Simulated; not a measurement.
# The band structure of 1T-SbSI monolayer

1T-SbSI monolayer; a = 4.025 Å in the plane. The bands below were taken from a PBE calculation by the program (a plane-wave cutoff of 420 eV and 12 × 12 × 1 k-points). Zero is the top of the valence band.

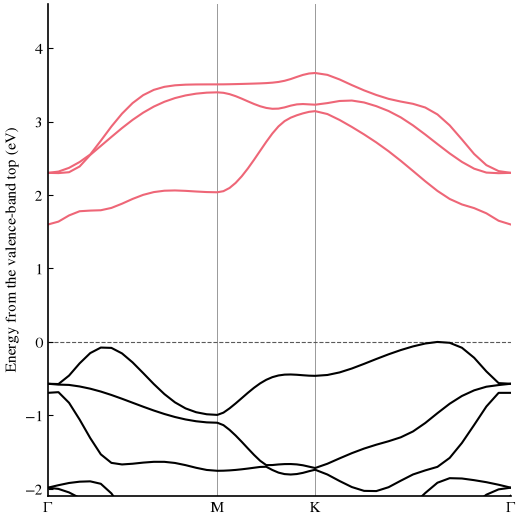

On the lines shown, the highest filled state is between Γ and K (about 37 % of the way from Γ), the lowest empty one at Γ. That makes an indirect gap of 1.60 eV. Vertical transitions start at 1.87 eV, between Γ and M (about 31 % of the way from Γ). Gaps from PBE tend to fall short of measured ones, often by a third or more. Spin–orbit coupling is left out.

Measured cost: 15 s on 2 threads of Arm Neoverse V1, shared host (SCF, bands and DOS, PBE-D3(BJ), SbSI, 3 atoms, k-mesh 12×12×1, cutoff 420 eV).
